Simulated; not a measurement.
# Molecular dynamics, with input and output: SiH4OF2 (part 1 of 4)

SiH4OF2, computed with RKS B3LYP/def2-SVP.

It belongs to a series of runs on one base structure; here: dynamics from the highest image of the converged band.

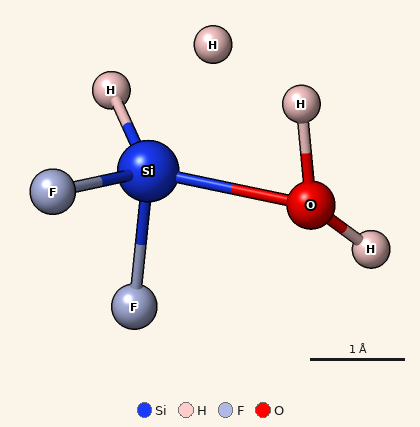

Figure 1. The input geometry (ball-and-stick view, seen at a tilt).

Key numbers

| quantity | value |
| --- | --- |
| outcome | finished |
| mean temperature over the second half | 2286 K |
| trajectory | 200 steps, 100 fs |
| ensemble | nve |
| temperature in the input | 100.0 K |
| time step | 0.5 fs |
| potential energy (last step) | −15418.8223 eV |
| mean-field energy (last step) | −15418.8223 eV |
| largest force (length of the vector) (last step) | 4.416 eV/Å |
| hardware | 1 thread of Arm Neoverse V1, 24 GiB of memory available, shared host |
| wall time | 7.4 min |
| peak memory | 0.17 GiB |

Remarks

So short a trajectory is not equilibrated.

The input
```yaml
crystal:
  periodic: [false, false, false]
  atoms:
    - { symbol: Si, position_ang: [-0.236621, -0.000162, -0.114298] }
    - { symbol: H, position_ang: [-0.07354, 0.778855, 1.412086] }
    - { symbol: H, position_ang: [1.040935, -0.706112, 0.1205] }
    - { symbol: F, position_ang: [-0.226348, 1.428256, -0.873091] }
    - { symbol: F, position_ang: [-0.825375, -0.944145, -1.321353] }
    - { symbol: O, position_ang: [-1.745335, -0.296534, 0.887936] }
    - { symbol: H, position_ang: [-2.253232, -1.1247, 0.951254] }
    - { symbol: H, position_ang: [-1.065085, 0.234842, 1.614168] }
basis:
  gaussian: { orbitals: def2-SVP }
hamiltonian:
  xc: b3lyp
md:
  timestep: 0.5
  n_steps: 200
  ensemble: nve
  temperature: 100.0
  initial_velocities: maxwell_boltzmann
  seed: 2938
```

Launch command:
```bash
dft run input.yaml --threads 1 --pin off --max-ram 2048MiB --backend cpu --events-out ev --progress --plain --runs-dir out
```

Output
```
Engine: dft, aarch64-unknown-linux-gnu
Functional definition: B3LYP
  parameter a0 = 0.2
  parameter ax = 0.72
  parameter ac = 0.81
  exchange = (1 - a0 - ax)*slater_x + ax*b88_x + a0*exact_x
  correlation = (1 - ac)*vwn_rpa_c + ac*lyp_c
806 factors; integrals over basis functions are off by at most 3.6e-4 eV
mean field evaluation 1: about -15412.1835 eV, gradient 5.7e1 eV
mean field evaluation 2: about -15404.8724 eV, gradient 8.8e1 eV
mean field evaluation 4: about -15417.2605 eV, gradient 3.0e0 eV
mean field evaluation 8: about -15417.2828 eV, gradient 2.5e-2 eV
mean field -15417.28281993 eV, -566.5746934227 hartree, gradient 2.2e-5 eV, S^2 0.000000; 0 other end points of the search recorded, 0 dependent functions left out
the calculation of the forces begins
reference -15417.28302887 eV, -566.5747011010 hartree; 22, 22 occupied and 58, 58 virtual orbitals, 806 factors
md step     0: t =     0.00 fs  T =   100.0 K  F+E_penalty+E_count = -15417.28281993 eV  E_kin = 0.077556 eV  conserved = -15417.20526393 eV  (23 SCF iters)
these checks for a lower state are left out or cut short: starts, cluster_reference, orbital_swaps, neighbouring_geometries, increment
806 factors; integrals over basis functions are off by at most 3.5e-4 eV
mean field evaluation 16: about -15417.2733 eV, gradient 6.5e-4 eV
mean field -15417.28164195 eV, -566.5746501327 hartree, gradient 5.9e-5 eV, S^2 0.000000; 0 other end points of the search recorded, 0 dependent functions left out
the calculation of the forces begins
reference -15417.28185066 eV, -566.5746578029 hartree; 22, 22 occupied and 58, 58 virtual orbitals, 806 factors
md step     1: t =     0.50 fs  T =    98.5 K  F+E_penalty+E_count = -15417.28164195 eV  E_kin = 0.076387 eV  conserved = -15417.20525454 eV  (25 SCF iters)
[... from here on the SCF iterations and repeated set-up lines of each step are left out, up to the last step ...]
md step     2: t =     1.00 fs  T =    93.7 K  F+E_penalty+E_count = -15417.27785598 eV  E_kin = 0.072632 eV  conserved = -15417.20522358 eV  (25 SCF iters)
md step     3: t =     1.50 fs  T =    86.1 K  F+E_penalty+E_count = -15417.27195611 eV  E_kin = 0.066780 eV  conserved = -15417.20517580 eV  (22 SCF iters)
md step     4: t =     2.00 fs  T =    76.8 K  F+E_penalty+E_count = -15417.26470156 eV  E_kin = 0.059583 eV  conserved = -15417.20511894 eV  (22 SCF iters)
md step     5: t =     2.50 fs  T =    67.0 K  F+E_penalty+E_count = -15417.25699303 eV  E_kin = 0.051930 eV  conserved = -15417.20506293 eV  (22 SCF iters)
md step     6: t =     3.00 fs  T =    57.6 K  F+E_penalty+E_count = -15417.24972059 eV  E_kin = 0.044704 eV  conserved = -15417.20501628 eV  (23 SCF iters)
md step     7: t =     3.50 fs  T =    49.8 K  F+E_penalty+E_count = -15417.24362270 eV  E_kin = 0.038637 eV  conserved = -15417.20498585 eV  (22 SCF iters)
md step     8: t =     4.00 fs  T =    44.1 K  F+E_penalty+E_count = -15417.23918258 eV  E_kin = 0.034208 eV  conserved = -15417.20497410 eV  (22 SCF iters)
md step     9: t =     4.50 fs  T =    40.8 K  F+E_penalty+E_count = -15417.23658901 eV  E_kin = 0.031609 eV  conserved = -15417.20497966 eV  (22 SCF iters)
md step    10: t =     5.00 fs  T =    39.7 K  F+E_penalty+E_count = -15417.23576143 eV  E_kin = 0.030764 eV  conserved = -15417.20499701 eV  (22 SCF iters)
md step    11: t =     5.50 fs  T =    40.5 K  F+E_penalty+E_count = -15417.23642999 eV  E_kin = 0.031411 eV  conserved = -15417.20501917 eV  (22 SCF iters)
md step    12: t =     6.00 fs  T =    42.8 K  F+E_penalty+E_count = -15417.23824163 eV  E_kin = 0.033202 eV  conserved = -15417.20503960 eV  (23 SCF iters)
md step    13: t =     6.50 fs  T =    46.2 K  F+E_penalty+E_count = -15417.24086529 eV  E_kin = 0.035812 eV  conserved = -15417.20505314 eV  (23 SCF iters)
md step    14: t =     7.00 fs  T =    50.3 K  F+E_penalty+E_count = -15417.24407628 eV  E_kin = 0.039020 eV  conserved = -15417.20505642 eV  (22 SCF iters)
md step    15: t =     7.50 fs  T =    55.1 K  F+E_penalty+E_count = -15417.24781037 eV  E_kin = 0.042762 eV  conserved = -15417.20504836 eV  (25 SCF iters)
md step    16: t =     8.00 fs  T =    60.8 K  F+E_penalty+E_count = -15417.25218618 eV  E_kin = 0.047157 eV  conserved = -15417.20502937 eV  (25 SCF iters)
md step    17: t =     8.50 fs  T =    67.7 K  F+E_penalty+E_count = -15417.25750317 eV  E_kin = 0.052502 eV  conserved = -15417.20500092 eV  (26 SCF iters)
md step    18: t =     9.00 fs  T =    76.4 K  F+E_penalty+E_count = -15417.26422102 eV  E_kin = 0.059255 eV  conserved = -15417.20496567 eV  (25 SCF iters)
md step    19: t =     9.50 fs  T =    87.7 K  F+E_penalty+E_count = -15417.27292414 eV  E_kin = 0.067996 eV  conserved = -15417.20492793 eV  (24 SCF iters)
md step    20: t =    10.00 fs  T =   102.3 K  F+E_penalty+E_count = -15417.28426827 eV  E_kin = 0.079377 eV  conserved = -15417.20489153 eV  (25 SCF iters)
md step    21: t =    10.50 fs  T =   121.3 K  F+E_penalty+E_count = -15417.29891520 eV  E_kin = 0.094051 eV  conserved = -15417.20486390 eV  (25 SCF iters)
md step    22: t =    11.00 fs  T =   145.2 K  F+E_penalty+E_count = -15417.31743949 eV  E_kin = 0.112585 eV  conserved = -15417.20485487 eV  (24 SCF iters)
md step    23: t =    11.50 fs  T =   174.5 K  F+E_penalty+E_count = -15417.34020935 eV  E_kin = 0.135333 eV  conserved = -15417.20487627 eV  (24 SCF iters)
md step    24: t =    12.00 fs  T =   209.3 K  F+E_penalty+E_count = -15417.36724457 eV  E_kin = 0.162304 eV  conserved = -15417.20494070 eV  (25 SCF iters)
md step    25: t =    12.50 fs  T =   248.9 K  F+E_penalty+E_count = -15417.39808231 eV  E_kin = 0.193028 eV  conserved = -15417.20505412 eV  (24 SCF iters)
md step    26: t =    13.00 fs  T =   292.1 K  F+E_penalty+E_count = -15417.43175592 eV  E_kin = 0.226553 eV  conserved = -15417.20520285 eV  (24 SCF iters)
md step    27: t =    13.50 fs  T =   337.5 K  F+E_penalty+E_count = -15417.46708565 eV  E_kin = 0.261756 eV  conserved = -15417.20532993 eV  (24 SCF iters)
md step    28: t =    14.00 fs  T =   384.5 K  F+E_penalty+E_count = -15417.50354971 eV  E_kin = 0.298217 eV  conserved = -15417.20533227 eV  (24 SCF iters)
md step    29: t =    14.50 fs  T =   435.3 K  F+E_penalty+E_count = -15417.54270569 eV  E_kin = 0.337591 eV  conserved = -15417.20511482 eV  (25 SCF iters)
md step    30: t =    15.00 fs  T =   495.8 K  F+E_penalty+E_count = -15417.58926642 eV  E_kin = 0.384542 eV  conserved = -15417.20472415 eV  (24 SCF iters)
md step    31: t =    15.50 fs  T =   574.5 K  F+E_penalty+E_count = -15417.64998630 eV  E_kin = 0.445552 eV  conserved = -15417.20443466 eV  (24 SCF iters)
md step    32: t =    16.00 fs  T =   676.7 K  F+E_penalty+E_count = -15417.72942874 eV  E_kin = 0.524854 eV  conserved = -15417.20457504 eV  (24 SCF iters)
md step    33: t =    16.50 fs  T =   799.6 K  F+E_penalty+E_count = -15417.82532130 eV  E_kin = 0.620153 eV  conserved = -15417.20516840 eV  (24 SCF iters)
md step    34: t =    17.00 fs  T =   931.7 K  F+E_penalty+E_count = -15417.92843544 eV  E_kin = 0.722585 eV  conserved = -15417.20585051 eV  (24 SCF iters)
md step    35: t =    17.50 fs  T =  1059.6 K  F+E_penalty+E_count = -15418.02796901 eV  E_kin = 0.821750 eV  conserved = -15417.20621851 eV  (24 SCF iters)
md step    36: t =    18.00 fs  T =  1175.3 K  F+E_penalty+E_count = -15418.11763748 eV  E_kin = 0.911494 eV  conserved = -15417.20614360 eV  (25 SCF iters)
md step    37: t =    18.50 fs  T =  1279.2 K  F+E_penalty+E_count = -15418.19788528 eV  E_kin = 0.992119 eV  conserved = -15417.20576579 eV  (24 SCF iters)
md step    38: t =    19.00 fs  T =  1378.0 K  F+E_penalty+E_count = -15418.27402108 eV  E_kin = 1.068702 eV  conserved = -15417.20531928 eV  (24 SCF iters)
md step    39: t =    19.50 fs  T =  1479.8 K  F+E_penalty+E_count = -15418.35268046 eV  E_kin = 1.147672 eV  conserved = -15417.20500841 eV  (24 SCF iters)
md step    40: t =    20.00 fs  T =  1590.6 K  F+E_penalty+E_count = -15418.43857005 eV  E_kin = 1.233597 eV  conserved = -15417.20497285 eV  (24 SCF iters)
md step    41: t =    20.50 fs  T =  1710.9 K  F+E_penalty+E_count = -15418.53220816 eV  E_kin = 1.326925 eV  conserved = -15417.20528274 eV  (24 SCF iters)
md step    42: t =    21.00 fs  T =  1834.7 K  F+E_penalty+E_count = -15418.62885167 eV  E_kin = 1.422940 eV  conserved = -15417.20591215 eV  (24 SCF iters)
md step    43: t =    21.50 fs  T =  1950.1 K  F+E_penalty+E_count = -15418.71908702 eV  E_kin = 1.512417 eV  conserved = -15417.20666978 eV  (24 SCF iters)
md step    44: t =    22.00 fs  T =  2043.6 K  F+E_penalty+E_count = -15418.79207715 eV  E_kin = 1.584932 eV  conserved = -15417.20714476 eV  (24 SCF iters)
md step    45: t =    22.50 fs  T =  2108.3 K  F+E_penalty+E_count = -15418.84195770 eV  E_kin = 1.635106 eV  conserved = -15417.20685189 eV  (24 SCF iters)
md step    46: t =    23.00 fs  T =  2151.8 K  F+E_penalty+E_count = -15418.87462898 eV  E_kin = 1.668863 eV  conserved = -15417.20576607 eV  (24 SCF iters)
md step    47: t =    23.50 fs  T =  2195.0 K  F+E_penalty+E_count = -15418.90713550 eV  E_kin = 1.702373 eV  conserved = -15417.20476280 eV  (24 SCF iters)
md step    48: t =    24.00 fs  T =  2255.8 K  F+E_penalty+E_count = -15418.95441989 eV  E_kin = 1.749518 eV  conserved = -15417.20490171 eV  (24 SCF iters)
md step    49: t =    24.50 fs  T =  2331.7 K  F+E_penalty+E_count = -15419.01441816 eV  E_kin = 1.808372 eV  conserved = -15417.20604582 eV  (24 SCF iters)
md step    50: t =    25.00 fs  T =  2402.0 K  F+E_penalty+E_count = -15419.06998343 eV  E_kin = 1.862925 eV  conserved = -15417.20705828 eV  (24 SCF iters)
md step    51: t =    25.50 fs  T =  2447.1 K  F+E_penalty+E_count = -15419.10511210 eV  E_kin = 1.897895 eV  conserved = -15417.20721663 eV  (24 SCF iters)
md step    52: t =    26.00 fs  T =  2462.1 K  F+E_penalty+E_count = -15419.11621055 eV  E_kin = 1.909538 eV  conserved = -15417.20667262 eV  (24 SCF iters)
md step    53: t =    26.50 fs  T =  2456.1 K  F+E_penalty+E_count = -15419.11076117 eV  E_kin = 1.904838 eV  conserved = -15417.20592316 eV  (24 SCF iters)
md step    54: t =    27.00 fs  T =  2443.0 K  F+E_penalty+E_count = -15419.10005487 eV  E_kin = 1.894697 eV  conserved = -15417.20535738 eV  (24 SCF iters)
md step    55: t =    27.50 fs  T =  2434.1 K  F+E_penalty+E_count = -15419.09294771 eV  E_kin = 1.887788 eV  conserved = -15417.20515990 eV  (24 SCF iters)
md step    56: t =    28.00 fs  T =  2433.4 K  F+E_penalty+E_count = -15419.09263539 eV  E_kin = 1.887264 eV  conserved = -15417.20537093 eV  (24 SCF iters)
md step    57: t =    28.50 fs  T =  2436.8 K  F+E_penalty+E_count = -15419.09584968 eV  E_kin = 1.889919 eV  conserved = -15417.20593036 eV  (24 SCF iters)
md step    58: t =    29.00 fs  T =  2433.5 K  F+E_penalty+E_count = -15419.09394699 eV  E_kin = 1.887307 eV  conserved = -15417.20664029 eV  (24 SCF iters)
md step    59: t =    29.50 fs  T =  2410.2 K  F+E_penalty+E_count = -15419.07634832 eV  E_kin = 1.869245 eV  conserved = -15417.20710308 eV  (25 SCF iters)
md step    60: t =    30.00 fs  T =  2359.7 K  F+E_penalty+E_count = -15419.03688756 eV  E_kin = 1.830063 eV  conserved = -15417.20682469 eV  (24 SCF iters)
md step    61: t =    30.50 fs  T =  2289.1 K  F+E_penalty+E_count = -15418.98099636 eV  E_kin = 1.775323 eV  conserved = -15417.20567320 eV  (24 SCF iters)
md step    62: t =    31.00 fs  T =  2220.8 K  F+E_penalty+E_count = -15418.92678241 eV  E_kin = 1.722396 eV  conserved = -15417.20438630 eV  (24 SCF iters)
md step    63: t =    31.50 fs  T =  2178.4 K  F+E_penalty+E_count = -15418.89359463 eV  E_kin = 1.689491 eV  conserved = -15417.20410410 eV  (24 SCF iters)
md step    64: t =    32.00 fs  T =  2167.2 K  F+E_penalty+E_count = -15418.88574975 eV  E_kin = 1.680767 eV  conserved = -15417.20498320 eV  (24 SCF iters)
md step    65: t =    32.50 fs  T =  2171.8 K  F+E_penalty+E_count = -15418.89034376 eV  E_kin = 1.684346 eV  conserved = -15417.20599755 eV  (24 SCF iters)
md step    66: t =    33.00 fs  T =  2173.2 K  F+E_penalty+E_count = -15418.89170660 eV  E_kin = 1.685423 eV  conserved = -15417.20628359 eV  (24 SCF iters)
md step    67: t =    33.50 fs  T =  2164.4 K  F+E_penalty+E_count = -15418.88446154 eV  E_kin = 1.678612 eV  conserved = -15417.20584927 eV  (24 SCF iters)
md step    68: t =    34.00 fs  T =  2152.2 K  F+E_penalty+E_count = -15418.87434299 eV  E_kin = 1.669187 eV  conserved = -15417.20515549 eV  (24 SCF iters)
md step    69: t =    34.50 fs  T =  2149.5 K  F+E_penalty+E_count = -15418.87165954 eV  E_kin = 1.667052 eV  conserved = -15417.20460745 eV  (24 SCF iters)
md step    70: t =    35.00 fs  T =  2166.8 K  F+E_penalty+E_count = -15418.88488242 eV  E_kin = 1.680470 eV  conserved = -15417.20441289 eV  (24 SCF iters)
md step    71: t =    35.50 fs  T =  2208.0 K  F+E_penalty+E_count = -15418.91706262 eV  E_kin = 1.712431 eV  conserved = -15417.20463175 eV  (24 SCF iters)
md step    72: t =    36.00 fs  T =  2268.6 K  F+E_penalty+E_count = -15418.96469538 eV  E_kin = 1.759468 eV  conserved = -15417.20522713 eV  (24 SCF iters)
md step    73: t =    36.50 fs  T =  2336.8 K  F+E_penalty+E_count = -15419.01838779 eV  E_kin = 1.812344 eV  conserved = -15417.20604404 eV  (24 SCF iters)
md step    74: t =    37.00 fs  T =  2396.8 K  F+E_penalty+E_count = -15419.06559844 eV  E_kin = 1.858852 eV  conserved = -15417.20674600 eV  (24 SCF iters)
md step    75: t =    37.50 fs  T =  2436.1 K  F+E_penalty+E_count = -15419.09615576 eV  E_kin = 1.889309 eV  conserved = -15417.20684722 eV  (25 SCF iters)
md step    76: t =    38.00 fs  T =  2454.3 K  F+E_penalty+E_count = -15419.10953492 eV  E_kin = 1.903467 eV  conserved = -15417.20606792 eV  (24 SCF iters)
md step    77: t =    38.50 fs  T =  2467.1 K  F+E_penalty+E_count = -15419.11825833 eV  E_kin = 1.913354 eV  conserved = -15417.20490404 eV  (24 SCF iters)
md step    78: t =    39.00 fs  T =  2495.4 K  F+E_penalty+E_count = -15419.13980611 eV  E_kin = 1.935317 eV  conserved = -15417.20448955 eV  (24 SCF iters)
md step    79: t =    39.50 fs  T =  2546.5 K  F+E_penalty+E_count = -15419.18025089 eV  E_kin = 1.974953 eV  conserved = -15417.20529767 eV  (24 SCF iters)
md step    80: t =    40.00 fs  T =  2606.1 K  F+E_penalty+E_count = -15419.22766556 eV  E_kin = 2.021177 eV  conserved = -15417.20648867 eV  (25 SCF iters)
md step    81: t =    40.50 fs  T =  2652.1 K  F+E_penalty+E_count = -15419.26386629 eV  E_kin = 2.056825 eV  conserved = -15417.20704142 eV  (24 SCF iters)
md step    82: t =    41.00 fs  T =  2672.5 K  F+E_penalty+E_count = -15419.27946897 eV  E_kin = 2.072706 eV  conserved = -15417.20676341 eV  (24 SCF iters)
md step    83: t =    41.50 fs  T =  2671.1 K  F+E_penalty+E_count = -15419.27765238 eV  E_kin = 2.071588 eV  conserved = -15417.20606443 eV  (24 SCF iters)
md step    84: t =    42.00 fs  T =  2660.2 K  F+E_penalty+E_count = -15419.26856992 eV  E_kin = 2.063172 eV  conserved = -15417.20539786 eV  (25 SCF iters)
md step    85: t =    42.50 fs  T =  2652.7 K  F+E_penalty+E_count = -15419.26236443 eV  E_kin = 2.057339 eV  conserved = -15417.20502511 eV  (24 SCF iters)
md step    86: t =    43.00 fs  T =  2655.8 K  F+E_penalty+E_count = -15419.26476072 eV  E_kin = 2.059718 eV  conserved = -15417.20504242 eV  (24 SCF iters)
md step    87: t =    43.50 fs  T =  2668.9 K  F+E_penalty+E_count = -15419.27531960 eV  E_kin = 2.069880 eV  conserved = -15417.20543924 eV  (24 SCF iters)
md step    88: t =    44.00 fs  T =  2683.9 K  F+E_penalty+E_count = -15419.28761982 eV  E_kin = 2.081521 eV  conserved = -15417.20609921 eV  (24 SCF iters)
md step    89: t =    44.50 fs  T =  2687.9 K  F+E_penalty+E_count = -15419.29136254 eV  E_kin = 2.084624 eV  conserved = -15417.20673813 eV  (24 SCF iters)
md step    90: t =    45.00 fs  T =  2669.3 K  F+E_penalty+E_count = -15419.27712232 eV  E_kin = 2.070226 eV  conserved = -15417.20689654 eV  (24 SCF iters)
md step    91: t =    45.50 fs  T =  2626.8 K  F+E_penalty+E_count = -15419.24340552 eV  E_kin = 2.037206 eV  conserved = -15417.20619980 eV  (24 SCF iters)
md step    92: t =    46.00 fs  T =  2574.5 K  F+E_penalty+E_count = -15419.20163849 eV  E_kin = 1.996712 eV  conserved = -15417.20492652 eV  (24 SCF iters)
md step    93: t =    46.50 fs  T =  2536.2 K  F+E_penalty+E_count = -15419.17113693 eV  E_kin = 1.966983 eV  conserved = -15417.20415370 eV  (24 SCF iters)
md step    94: t =    47.00 fs  T =  2525.5 K  F+E_penalty+E_count = -15419.16331353 eV  E_kin = 1.958660 eV  conserved = -15417.20465355 eV  (24 SCF iters)
md step    95: t =    47.50 fs  T =  2533.7 K  F+E_penalty+E_count = -15419.17086260 eV  E_kin = 1.965005 eV  conserved = -15417.20585757 eV  (24 SCF iters)
md step    96: t =    48.00 fs  T =  2538.8 K  F+E_penalty+E_count = -15419.17566677 eV  E_kin = 1.969027 eV  conserved = -15417.20663973 eV  (24 SCF iters)
md step    97: t =    48.50 fs  T =  2525.3 K  F+E_penalty+E_count = -15419.16510556 eV  E_kin = 1.958541 eV  conserved = -15417.20656492 eV  (24 SCF iters)
md step    98: t =    49.00 fs  T =  2492.8 K  F+E_penalty+E_count = -15419.13928331 eV  E_kin = 1.933347 eV  conserved = -15417.20593681 eV  (24 SCF iters)
md step    99: t =    49.50 fs  T =  2452.4 K  F+E_penalty+E_count = -15419.10721727 eV  E_kin = 1.901991 eV  conserved = -15417.20522626 eV  (24 SCF iters)
md step   100: t =    50.00 fs  T =  2417.6 K  F+E_penalty+E_count = -15419.07973366 eV  E_kin = 1.874986 eV  conserved = -15417.20474742 eV  (24 SCF iters)
md step   101: t =    50.50 fs  T =  2397.8 K  F+E_penalty+E_count = -15419.06429362 eV  E_kin = 1.859655 eV  conserved = -15417.20463843 eV  (24 SCF iters)
md step   102: t =    51.00 fs  T =  2395.2 K  F+E_penalty+E_count = -15419.06254577 eV  E_kin = 1.857623 eV  conserved = -15417.20492294 eV  (24 SCF iters)
md step   103: t =    51.50 fs  T =  2403.9 K  F+E_penalty+E_count = -15419.06990085 eV  E_kin = 1.864376 eV  conserved = -15417.20552458 eV  (24 SCF iters)
```
